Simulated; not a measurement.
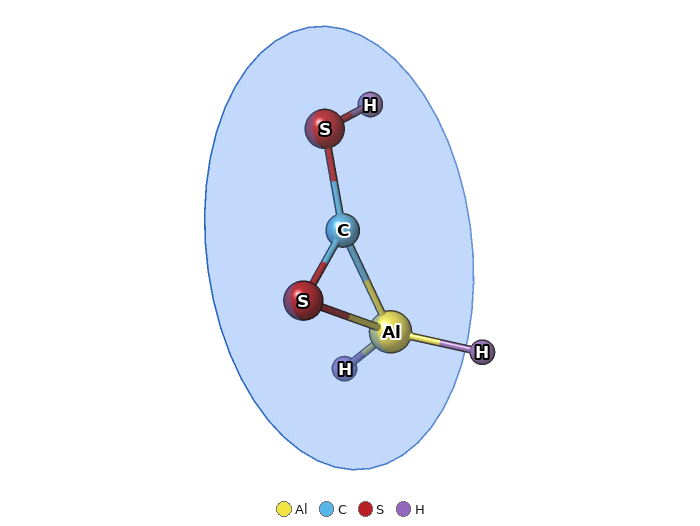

All proper rotation axes (lines) and mirror planes (discs) of the structure are drawn in. Depth is shown by fading: the farther an atom, the more it takes the colour of the background. The geometry was computed by an optimisation with PBE0-D4/def2-TZVP. No frequency run is at hand to confirm it as a minimum.

Name the symmetry elements and the point group.

It has 1 mirror plane. Point group Cs. The group has 2 operations. The geometry is achiral, and symmetry allows a dipole moment.

Run time: the PBE0-D4/def2-TZVP run behind this (7 atoms in its input) needed 9.5 s on 2 threads of AMD EPYC 9R45. The host was shared, so the time is rough. The program was a development build.
